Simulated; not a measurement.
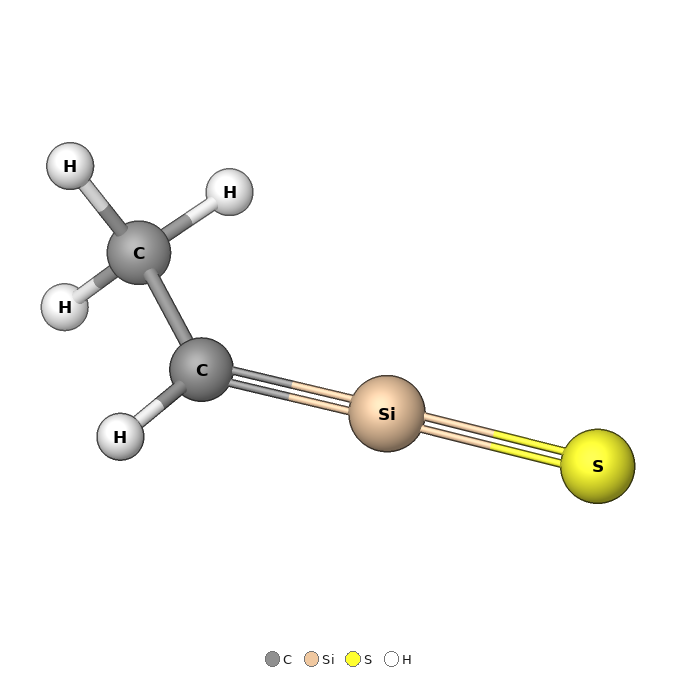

The geometry was computed by an optimisation with PBE0-D4/def2-TZVP. No frequency run is at hand to confirm it as a minimum. Level of theory: RKS PBE0-D4/def2-TZVPP.

**What is the HOMO energy (Kohn–Sham orbital)?**

−6.26 eV.

**Estimate the LUMO energy (Kohn–Sham orbital).**

−1.99 eV.

**Give the dispersion correction at this level.**

−14.6 kJ/mol.

Timing: the PBE0-D4/def2-TZVPP run behind this (8 atoms in its input) needed 3.4 s of wall time on 2 threads of Arm Neoverse V2. The host was shared, so the time is rough. The program was a development build.
